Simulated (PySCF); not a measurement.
```xyz
5
charge 0, multiplicity 1
Cl   -1.6381    0.8187   -1.0377
C    -0.3626   -0.3517   -0.7895
Cl   -0.9872   -1.9601   -1.2592
Cl    1.1281   -0.0209   -1.6893
H    -0.0802   -0.3363    0.2867
```

Geometry: a frame of a GFN2-xTB molecular-dynamics simulation, not a minimum.

Describe the molecule in this file.

The molecule is CHCl3. Its SMILES string is `ClC(Cl)Cl`. Among its groups: C–Cl bond. Coordination: 1 C tetrahedral.

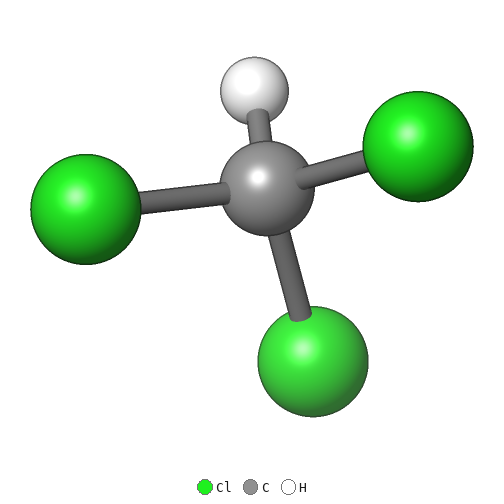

Cost: the TDDFT PBE0/def2-SVPD run behind this (5 atoms in its input) took 7.2 s (wall time) on one thread of Arm Neoverse N1, with a peak memory of 0.45 GiB. The host was shared with other jobs, which can slow a run.
